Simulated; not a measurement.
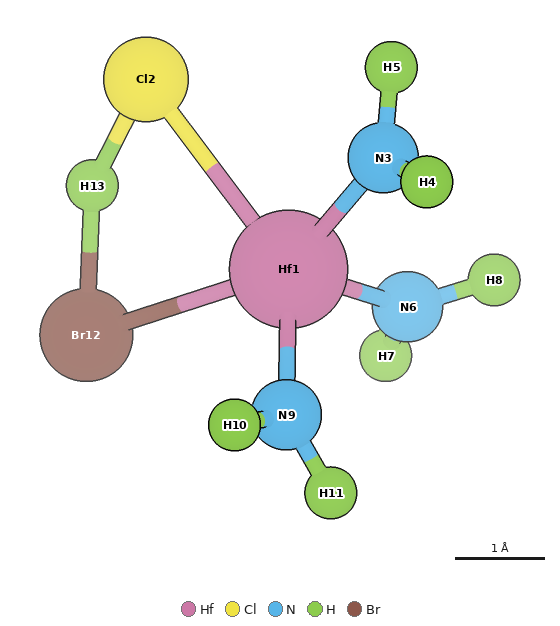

*The starting structure (ball-and-stick view, seen at a tilt; atoms are numbered from 1 in the order of the input). Sticks mark near contacts.*

Bond lengths as drawn: Br–H 1.75 Å, Br–Hf 2.87 Å, Cl–H 1.54 Å, Cl–Hf 2.70 Å, Hf–N 2.02 to 2.04 Å and H–N 1.02 to 1.03 Å.

# HfN₃H₇BrCl: molecular dynamics (part 1 of 3)

The run: molecular dynamics of HfN₃H₇BrCl. Method and program: RKS PBE/def2-SVP.

It belongs to a series of runs on one base structure; here: dynamics from the highest image of the converged band. Figures and captions count atoms from 1; the log counts them from 0 in places.

Input
```yaml
crystal:
  periodic: [false, false, false]
  atoms:
    - { symbol: Hf, position_ang: [-0.393618, -0.042274, 0.051663] }
    - { symbol: Cl, position_ang: [0.285347, 0.360328, 2.634185] }
    - { symbol: "N", position_ang: [1.621338, -0.056488, -0.264624] }
    - { symbol: H, position_ang: [2.109611, -0.639023, -0.953235] }
    - { symbol: H, position_ang: [2.324755, 0.467103, 0.27106] }
    - { symbol: "N", position_ang: [-0.972149, 1.568858, -1.028726] }
    - { symbol: H, position_ang: [-1.937361, 1.9221, -1.017122] }
    - { symbol: H, position_ang: [-0.397849, 2.175861, -1.621438] }
    - { symbol: "N", position_ang: [-0.905336, -1.655446, -1.072796] }
    - { symbol: H, position_ang: [-0.751872, -2.637025, -0.808513] }
    - { symbol: H, position_ang: [-1.422927, -1.643159, -1.958299] }
    - { symbol: Br, position_ang: [-2.741654, -0.063819, 1.695576] }
    - { symbol: H, position_ang: [-1.246784, 0.242984, 2.545167] }
basis:
  gaussian: { orbitals: def2-SVP }
hamiltonian:
  xc: pbe
md:
  timestep: 0.5
  n_steps: 200
  ensemble: nve
  temperature: 100.0
  initial_velocities: maxwell_boltzmann
  seed: 10098
```

Machine: 4 threads of Arm Neoverse V2, 24 GiB of memory available, shared host.

Command:
```bash
dft run input.yaml --threads 4 --pin off --max-ram 5120MiB --backend cpu --events-out ev --progress --plain --runs-dir out
```

What the program printed
```
Engine: dft, aarch64-unknown-linux-gnu
Functional definition: PBE
  parameter kappa = 0.804
  parameter beta = 0.06672455060314922
  exchange = pbe_x(kappa = kappa, mu = beta*pi^2/3)
  correlation = pbe_c(beta = beta)
1776 factors; their error is unknown
mean field evaluation 1: about -88403.3876 eV, gradient 1.1e2 eV
mean field evaluation 2: about -88203.2093 eV, gradient 2.8e2 eV
mean field evaluation 4: about -88427.2793 eV, gradient 2.5e1 eV
mean field evaluation 8: about -88429.1152 eV, gradient 5.4e-1 eV
mean field evaluation 16: about -88428.9615 eV, gradient 2.4e-3 eV
mean field -88428.96146650 eV, -3249.7043945909 hartree, gradient 4.2e-5 eV, S^2 0.000000; 0 other end points of the search recorded, 0 dependent functions left out
the calculation of the forces begins
reference -88428.96155507 eV, -3249.7043978457 hartree; 46, 46 occupied and 113, 113 virtual orbitals, 1776 factors
md step     0: t =     0.00 fs  T =   100.0 K  F+E_penalty+E_count = -88428.96146650 eV  E_kin = 0.142186 eV  conserved = -88428.81928050 eV  (31 SCF iters)
these checks for a lower state are left out or cut short: starts, cluster_reference, orbital_swaps, neighbouring_geometries, increment
1776 factors; their error is unknown
mean field -88428.95980937 eV, -3249.7043336924 hartree, gradient 2.3e-5 eV, S^2 0.000000; 0 other end points of the search recorded, 0 dependent functions left out
the calculation of the forces begins
reference -88428.95989790 eV, -3249.7043369460 hartree; 46, 46 occupied and 113, 113 virtual orbitals, 1776 factors
md step     1: t =     0.50 fs  T =    98.9 K  F+E_penalty+E_count = -88428.95980937 eV  E_kin = 0.140561 eV  conserved = -88428.81924877 eV  (33 SCF iters)
[... from here on the SCF iterations and repeated set-up lines of each step are left out, up to the last step ...]
md step     2: t =     1.00 fs  T =    95.8 K  F+E_penalty+E_count = -88428.95533894 eV  E_kin = 0.136173 eV  conserved = -88428.81916549 eV  (32 SCF iters)
md step     3: t =     1.50 fs  T =    91.6 K  F+E_penalty+E_count = -88428.94935022 eV  E_kin = 0.130285 eV  conserved = -88428.81906537 eV  (33 SCF iters)
md step     4: t =     2.00 fs  T =    87.5 K  F+E_penalty+E_count = -88428.94340378 eV  E_kin = 0.124415 eV  conserved = -88428.81898920 eV  (31 SCF iters)
md step     5: t =     2.50 fs  T =    84.2 K  F+E_penalty+E_count = -88428.93869010 eV  E_kin = 0.119723 eV  conserved = -88428.81896678 eV  (32 SCF iters)
md step     6: t =     3.00 fs  T =    82.0 K  F+E_penalty+E_count = -88428.93556958 eV  E_kin = 0.116567 eV  conserved = -88428.81900286 eV  (32 SCF iters)
md step     7: t =     3.50 fs  T =    80.5 K  F+E_penalty+E_count = -88428.93349567 eV  E_kin = 0.114419 eV  conserved = -88428.81907627 eV  (33 SCF iters)
md step     8: t =     4.00 fs  T =    78.9 K  F+E_penalty+E_count = -88428.93133947 eV  E_kin = 0.112189 eV  conserved = -88428.81915078 eV  (31 SCF iters)
md step     9: t =     4.50 fs  T =    76.5 K  F+E_penalty+E_count = -88428.92795053 eV  E_kin = 0.108759 eV  conserved = -88428.81919192 eV  (32 SCF iters)
md step    10: t =     5.00 fs  T =    72.8 K  F+E_penalty+E_count = -88428.92269765 eV  E_kin = 0.103518 eV  conserved = -88428.81918000 eV  (32 SCF iters)
md step    11: t =     5.50 fs  T =    68.0 K  F+E_penalty+E_count = -88428.91577396 eV  E_kin = 0.096656 eV  conserved = -88428.81911755 eV  (33 SCF iters)
md step    12: t =     6.00 fs  T =    62.7 K  F+E_penalty+E_count = -88428.90815762 eV  E_kin = 0.089130 eV  conserved = -88428.81902800 eV  (33 SCF iters)
md step    13: t =     6.50 fs  T =    57.9 K  F+E_penalty+E_count = -88428.90125145 eV  E_kin = 0.082306 eV  conserved = -88428.81894566 eV  (33 SCF iters)
md step    14: t =     7.00 fs  T =    54.5 K  F+E_penalty+E_count = -88428.89634209 eV  E_kin = 0.077438 eV  conserved = -88428.81890368 eV  (32 SCF iters)
md step    15: t =     7.50 fs  T =    52.9 K  F+E_penalty+E_count = -88428.89408208 eV  E_kin = 0.075162 eV  conserved = -88428.81892028 eV  (32 SCF iters)
md step    16: t =     8.00 fs  T =    52.9 K  F+E_penalty+E_count = -88428.89420731 eV  E_kin = 0.075217 eV  conserved = -88428.81899042 eV  (33 SCF iters)
md step    17: t =     8.50 fs  T =    53.8 K  F+E_penalty+E_count = -88428.89561730 eV  E_kin = 0.076530 eV  conserved = -88428.81908709 eV  (33 SCF iters)
md step    18: t =     9.00 fs  T =    54.6 K  F+E_penalty+E_count = -88428.89679649 eV  E_kin = 0.077624 eV  conserved = -88428.81917228 eV  (33 SCF iters)
md step    19: t =     9.50 fs  T =    54.3 K  F+E_penalty+E_count = -88428.89640669 eV  E_kin = 0.077194 eV  conserved = -88428.81921267 eV  (54 SCF iters)
md step    20: t =    10.00 fs  T =    52.5 K  F+E_penalty+E_count = -88428.89380672 eV  E_kin = 0.074613 eV  conserved = -88428.81919369 eV  (33 SCF iters)
md step    21: t =    10.50 fs  T =    49.3 K  F+E_penalty+E_count = -88428.88928198 eV  E_kin = 0.070157 eV  conserved = -88428.81912496 eV  (33 SCF iters)
md step    22: t =    11.00 fs  T =    45.6 K  F+E_penalty+E_count = -88428.88388821 eV  E_kin = 0.064850 eV  conserved = -88428.81903798 eV  (32 SCF iters)
md step    23: t =    11.50 fs  T =    42.2 K  F+E_penalty+E_count = -88428.87896573 eV  E_kin = 0.059994 eV  conserved = -88428.81897174 eV  (32 SCF iters)
md step    24: t =    12.00 fs  T =    39.8 K  F+E_penalty+E_count = -88428.87553674 eV  E_kin = 0.056582 eV  conserved = -88428.81895523 eV  (33 SCF iters)
md step    25: t =    12.50 fs  T =    38.6 K  F+E_penalty+E_count = -88428.87385683 eV  E_kin = 0.054863 eV  conserved = -88428.81899401 eV  (33 SCF iters)
md step    26: t =    13.00 fs  T =    38.2 K  F+E_penalty+E_count = -88428.87332716 eV  E_kin = 0.054259 eV  conserved = -88428.81906830 eV  (33 SCF iters)
md step    27: t =    13.50 fs  T =    37.7 K  F+E_penalty+E_count = -88428.87279834 eV  E_kin = 0.053655 eV  conserved = -88428.81914302 eV  (33 SCF iters)
md step    28: t =    14.00 fs  T =    36.5 K  F+E_penalty+E_count = -88428.87111208 eV  E_kin = 0.051928 eV  conserved = -88428.81918411 eV  (33 SCF iters)
md step    29: t =    14.50 fs  T =    34.1 K  F+E_penalty+E_count = -88428.86763130 eV  E_kin = 0.048459 eV  conserved = -88428.81917257 eV  (33 SCF iters)
md step    30: t =    15.00 fs  T =    30.5 K  F+E_penalty+E_count = -88428.86253999 eV  E_kin = 0.043429 eV  conserved = -88428.81911076 eV  (33 SCF iters)
md step    31: t =    15.50 fs  T =    26.6 K  F+E_penalty+E_count = -88428.85680713 eV  E_kin = 0.037786 eV  conserved = -88428.81902088 eV  (33 SCF iters)
md step    32: t =    16.00 fs  T =    23.1 K  F+E_penalty+E_count = -88428.85183899 eV  E_kin = 0.032902 eV  conserved = -88428.81893661 eV  (33 SCF iters)
md step    33: t =    16.50 fs  T =    21.1 K  F+E_penalty+E_count = -88428.84895263 eV  E_kin = 0.030062 eV  conserved = -88428.81889026 eV  (33 SCF iters)
md step    34: t =    17.00 fs  T =    21.1 K  F+E_penalty+E_count = -88428.84887094 eV  E_kin = 0.029971 eV  conserved = -88428.81890004 eV  (33 SCF iters)
md step    35: t =    17.50 fs  T =    22.8 K  F+E_penalty+E_count = -88428.85144058 eV  E_kin = 0.032479 eV  conserved = -88428.81896196 eV  (33 SCF iters)
md step    36: t =    18.00 fs  T =    25.8 K  F+E_penalty+E_count = -88428.85569726 eV  E_kin = 0.036647 eV  conserved = -88428.81905063 eV  (32 SCF iters)
md step    37: t =    18.50 fs  T =    28.9 K  F+E_penalty+E_count = -88428.86026208 eV  E_kin = 0.041132 eV  conserved = -88428.81912969 eV  (33 SCF iters)
md step    38: t =    19.00 fs  T =    31.5 K  F+E_penalty+E_count = -88428.86390725 eV  E_kin = 0.044740 eV  conserved = -88428.81916727 eV  (33 SCF iters)
md step    39: t =    19.50 fs  T =    33.0 K  F+E_penalty+E_count = -88428.86605106 eV  E_kin = 0.046902 eV  conserved = -88428.81914884 eV  (33 SCF iters)
md step    40: t =    20.00 fs  T =    33.7 K  F+E_penalty+E_count = -88428.86697230 eV  E_kin = 0.047886 eV  conserved = -88428.81908656 eV  (33 SCF iters)
md step    41: t =    20.50 fs  T =    34.2 K  F+E_penalty+E_count = -88428.86763598 eV  E_kin = 0.048625 eV  conserved = -88428.81901111 eV  (32 SCF iters)
md step    42: t =    21.00 fs  T =    35.3 K  F+E_penalty+E_count = -88428.86921166 eV  E_kin = 0.050252 eV  conserved = -88428.81895981 eV  (32 SCF iters)
md step    43: t =    21.50 fs  T =    37.6 K  F+E_penalty+E_count = -88428.87249230 eV  E_kin = 0.053533 eV  conserved = -88428.81895930 eV  (33 SCF iters)
md step    44: t =    22.00 fs  T =    41.1 K  F+E_penalty+E_count = -88428.87748493 eV  E_kin = 0.058473 eV  conserved = -88428.81901230 eV  (33 SCF iters)
md step    45: t =    22.50 fs  T =    45.2 K  F+E_penalty+E_count = -88428.88336581 eV  E_kin = 0.064268 eV  conserved = -88428.81909753 eV  (33 SCF iters)
md step    46: t =    23.00 fs  T =    49.0 K  F+E_penalty+E_count = -88428.88880861 eV  E_kin = 0.069628 eV  conserved = -88428.81918039 eV  (33 SCF iters)
md step    47: t =    23.50 fs  T =    51.5 K  F+E_penalty+E_count = -88428.89252164 eV  E_kin = 0.073293 eV  conserved = -88428.81922850 eV  (32 SCF iters)
md step    48: t =    24.00 fs  T =    52.4 K  F+E_penalty+E_count = -88428.89375407 eV  E_kin = 0.074530 eV  conserved = -88428.81922446 eV  (33 SCF iters)
md step    49: t =    24.50 fs  T =    51.6 K  F+E_penalty+E_count = -88428.89257297 eV  E_kin = 0.073402 eV  conserved = -88428.81917064 eV  (32 SCF iters)
md step    50: t =    25.00 fs  T =    49.8 K  F+E_penalty+E_count = -88428.88982662 eV  E_kin = 0.070739 eV  conserved = -88428.81908733 eV  (33 SCF iters)
md step    51: t =    25.50 fs  T =    47.7 K  F+E_penalty+E_count = -88428.88682369 eV  E_kin = 0.067818 eV  conserved = -88428.81900572 eV  (33 SCF iters)
md step    52: t =    26.00 fs  T =    46.3 K  F+E_penalty+E_count = -88428.88484707 eV  E_kin = 0.065892 eV  conserved = -88428.81895548 eV  (54 SCF iters)
md step    53: t =    26.50 fs  T =    46.2 K  F+E_penalty+E_count = -88428.88468380 eV  E_kin = 0.065729 eV  conserved = -88428.81895490 eV  (33 SCF iters)
md step    54: t =    27.00 fs  T =    47.4 K  F+E_penalty+E_count = -88428.88634706 eV  E_kin = 0.067345 eV  conserved = -88428.81900163 eV  (32 SCF iters)
md step    55: t =    27.50 fs  T =    49.3 K  F+E_penalty+E_count = -88428.88911331 eV  E_kin = 0.070040 eV  conserved = -88428.81907372 eV  (32 SCF iters)
md step    56: t =    28.00 fs  T =    51.1 K  F+E_penalty+E_count = -88428.89186522 eV  E_kin = 0.072727 eV  conserved = -88428.81913831 eV  (32 SCF iters)
md step    57: t =    28.50 fs  T =    52.4 K  F+E_penalty+E_count = -88428.89360117 eV  E_kin = 0.074435 eV  conserved = -88428.81916592 eV  (33 SCF iters)
md step    58: t =    29.00 fs  T =    52.6 K  F+E_penalty+E_count = -88428.89389245 eV  E_kin = 0.074749 eV  conserved = -88428.81914336 eV  (33 SCF iters)
md step    59: t =    29.50 fs  T =    52.1 K  F+E_penalty+E_count = -88428.89308763 eV  E_kin = 0.074008 eV  conserved = -88428.81907978 eV  (32 SCF iters)
md step    60: t =    30.00 fs  T =    51.5 K  F+E_penalty+E_count = -88428.89216883 eV  E_kin = 0.073165 eV  conserved = -88428.81900358 eV  (32 SCF iters)
md step    61: t =    30.50 fs  T =    51.6 K  F+E_penalty+E_count = -88428.89231300 eV  E_kin = 0.073364 eV  conserved = -88428.81894946 eV  (33 SCF iters)
md step    62: t =    31.00 fs  T =    53.0 K  F+E_penalty+E_count = -88428.89435167 eV  E_kin = 0.075408 eV  conserved = -88428.81894371 eV  (33 SCF iters)
md step    63: t =    31.50 fs  T =    55.8 K  F+E_penalty+E_count = -88428.89837080 eV  E_kin = 0.079380 eV  conserved = -88428.81899043 eV  (31 SCF iters)
md step    64: t =    32.00 fs  T =    59.5 K  F+E_penalty+E_count = -88428.90364029 eV  E_kin = 0.084569 eV  conserved = -88428.81907163 eV  (33 SCF iters)
md step    65: t =    32.50 fs  T =    63.1 K  F+E_penalty+E_count = -88428.90889229 eV  E_kin = 0.089737 eV  conserved = -88428.81915559 eV  (32 SCF iters)
md step    66: t =    33.00 fs  T =    65.8 K  F+E_penalty+E_count = -88428.91281349 eV  E_kin = 0.093602 eV  conserved = -88428.81921116 eV  (33 SCF iters)
md step    67: t =    33.50 fs  T =    67.0 K  F+E_penalty+E_count = -88428.91453150 eV  E_kin = 0.095312 eV  conserved = -88428.81921986 eV  (32 SCF iters)
md step    68: t =    34.00 fs  T =    66.6 K  F+E_penalty+E_count = -88428.91390544 eV  E_kin = 0.094724 eV  conserved = -88428.81918183 eV  (32 SCF iters)
md step    69: t =    34.50 fs  T =    65.0 K  F+E_penalty+E_count = -88428.91152702 eV  E_kin = 0.092413 eV  conserved = -88428.81911402 eV  (32 SCF iters)
md step    70: t =    35.00 fs  T =    62.9 K  F+E_penalty+E_count = -88428.90845192 eV  E_kin = 0.089407 eV  conserved = -88428.81904452 eV  (32 SCF iters)
md step    71: t =    35.50 fs  T =    61.0 K  F+E_penalty+E_count = -88428.90576457 eV  E_kin = 0.086764 eV  conserved = -88428.81900080 eV  (31 SCF iters)
md step    72: t =    36.00 fs  T =    59.9 K  F+E_penalty+E_count = -88428.90414542 eV  E_kin = 0.085146 eV  conserved = -88428.81899984 eV  (32 SCF iters)
md step    73: t =    36.50 fs  T =    59.5 K  F+E_penalty+E_count = -88428.90360682 eV  E_kin = 0.084566 eV  conserved = -88428.81904054 eV  (32 SCF iters)
md step    74: t =    37.00 fs  T =    59.4 K  F+E_penalty+E_count = -88428.90351263 eV  E_kin = 0.084409 eV  conserved = -88428.81910352 eV  (32 SCF iters)
md step    75: t =    37.50 fs  T =    58.9 K  F+E_penalty+E_count = -88428.90288073 eV  E_kin = 0.083722 eV  conserved = -88428.81915911 eV  (31 SCF iters)
md step    76: t =    38.00 fs  T =    57.4 K  F+E_penalty+E_count = -88428.90084461 eV  E_kin = 0.081665 eV  conserved = -88428.81918008 eV  (31 SCF iters)
md step    77: t =    38.50 fs  T =    54.8 K  F+E_penalty+E_count = -88428.89707585 eV  E_kin = 0.077922 eV  conserved = -88428.81915353 eV  (31 SCF iters)
md step    78: t =    39.00 fs  T =    51.3 K  F+E_penalty+E_count = -88428.89198154 eV  E_kin = 0.072894 eV  conserved = -88428.81908769 eV  (32 SCF iters)
md step    79: t =    39.50 fs  T =    47.5 K  F+E_penalty+E_count = -88428.88657934 eV  E_kin = 0.067571 eV  conserved = -88428.81900827 eV  (32 SCF iters)
md step    80: t =    40.00 fs  T =    44.4 K  F+E_penalty+E_count = -88428.88209686 eV  E_kin = 0.063149 eV  conserved = -88428.81894783 eV  (32 SCF iters)
md step    81: t =    40.50 fs  T =    42.6 K  F+E_penalty+E_count = -88428.87946684 eV  E_kin = 0.060536 eV  conserved = -88428.81893106 eV  (32 SCF iters)
md step    82: t =    41.00 fs  T =    42.2 K  F+E_penalty+E_count = -88428.87894832 eV  E_kin = 0.059985 eV  conserved = -88428.81896376 eV  (32 SCF iters)
md step    83: t =    41.50 fs  T =    42.9 K  F+E_penalty+E_count = -88428.88004312 eV  E_kin = 0.061014 eV  conserved = -88428.81902895 eV  (32 SCF iters)
md step    84: t =    42.00 fs  T =    44.1 K  F+E_penalty+E_count = -88428.88174062 eV  E_kin = 0.062642 eV  conserved = -88428.81909888 eV  (32 SCF iters)
md step    85: t =    42.50 fs  T =    44.9 K  F+E_penalty+E_count = -88428.88295093 eV  E_kin = 0.063805 eV  conserved = -88428.81914636 eV  (32 SCF iters)
md step    86: t =    43.00 fs  T =    44.9 K  F+E_penalty+E_count = -88428.88293270 eV  E_kin = 0.063777 eV  conserved = -88428.81915544 eV  (54 SCF iters)
md step    87: t =    43.50 fs  T =    43.9 K  F+E_penalty+E_count = -88428.88154473 eV  E_kin = 0.062418 eV  conserved = -88428.81912630 eV  (32 SCF iters)
```

Time and hardware: the PBE/def2-SVP dynamics run behind this (13 atoms in its input) needed 8.7 min of wall time on 4 threads of Arm Neoverse V2. The machine was shared, and the program was a development build.
